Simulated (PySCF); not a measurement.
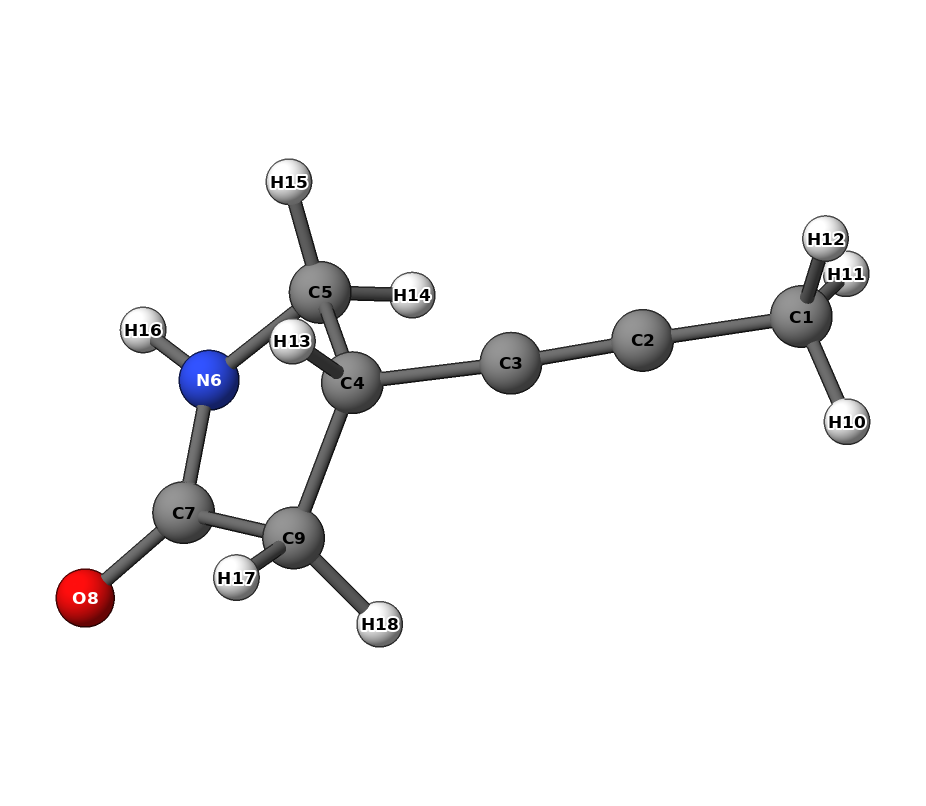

The questions are on isotropic NMR shieldings of the H atoms. Geometry: a frame of a GFN2-xTB molecular-dynamics simulation, not a minimum. Properties computed with GIAO PBE0/pcSseg-1 NMR shielding, non-relativistic, gas phase (PySCF 2.14.0).

Give the isotropic NMR shieldings of the H atoms atom by atom.

```csv
atom,σ (ppm)
H10,30.23
H11,29.58
H12,28.27
H13,28.22
H14,29.47
H15,28.94
H16,26.85
H17,28.45
H18,28.48
```

Cost: the PBE0/pcSseg-1 NMR shielding run behind this (18 atoms in its input) needed 86 s (wall time) on one thread (processor not recorded).
